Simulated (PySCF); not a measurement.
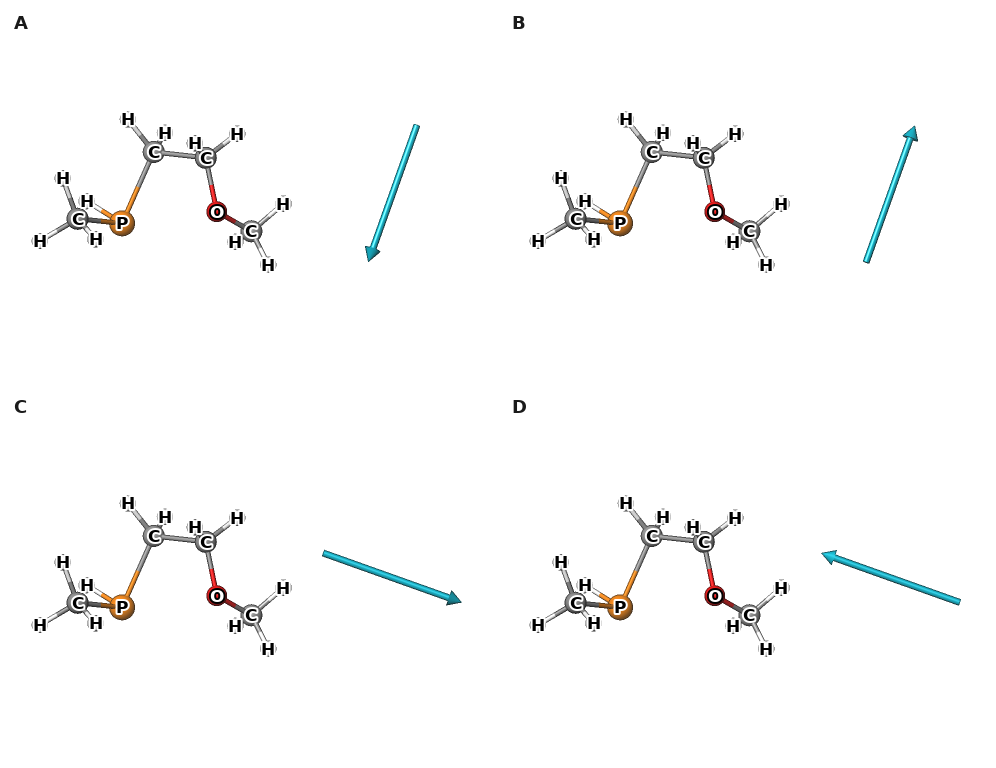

The same molecule four times, each with an arrow. Geometry: a distorted geometry made from a computed GFN2-xTB structure, not a minimum. Properties computed with PBE0/pcSseg-1, gas phase (PySCF 2.14.0).

Which arrow points along the dipole moment, from the negative to the positive end?

Answer. B. The dipole moment is 1.40 D.

Timing: the PBE0/pcSseg-1 NMR shielding run behind this (17 atoms in its input) took 24 s (wall time) on one thread of Arm Neoverse V2, with a peak memory of 0.75 GiB. The host was shared with other jobs.
